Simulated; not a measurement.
# Rings in amorphous Si₀.₈₅C₀.₁₅

Amorphous Si₀.₈₅C₀.₁₅ at 2.54 g/cm³. The cell comes from a melt at 4500 K, run with Tersoff's potential (1989) and cooled to 300 K at 20 K/ps, and the energy was minimised. The density was set from the start.

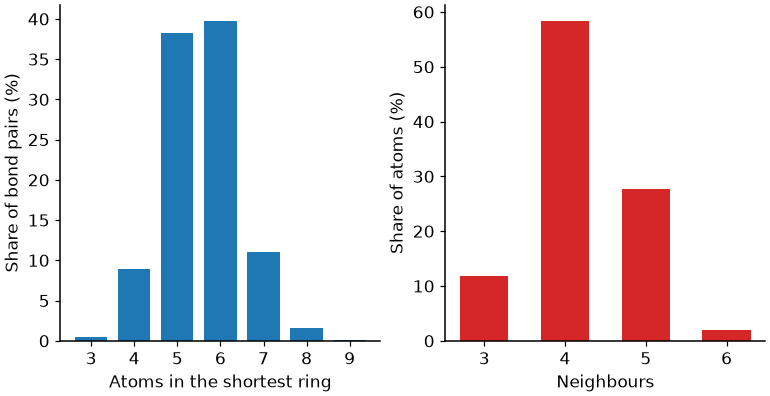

For every two bonds that meet at an atom, the left panel takes the smallest closed loop of bonds that runs through both. In crystalline silicon, germanium and diamond this is always a ring of six. Here 40 % of the pairs close in six atoms, 38 % in five and 11 % in seven. 58 % of the atoms have four neighbours, 28 % five, 12 % three and 2 % six.

Unless a measurement is named, the values are calculated.

Cost of the run (SCF, LDA, Si86C15, 202 atoms, k-mesh 1×1×1, cutoff 420 eV): 47 s of wall time on 4 threads of AMD EPYC 7B13 (Zen 3), shared host.
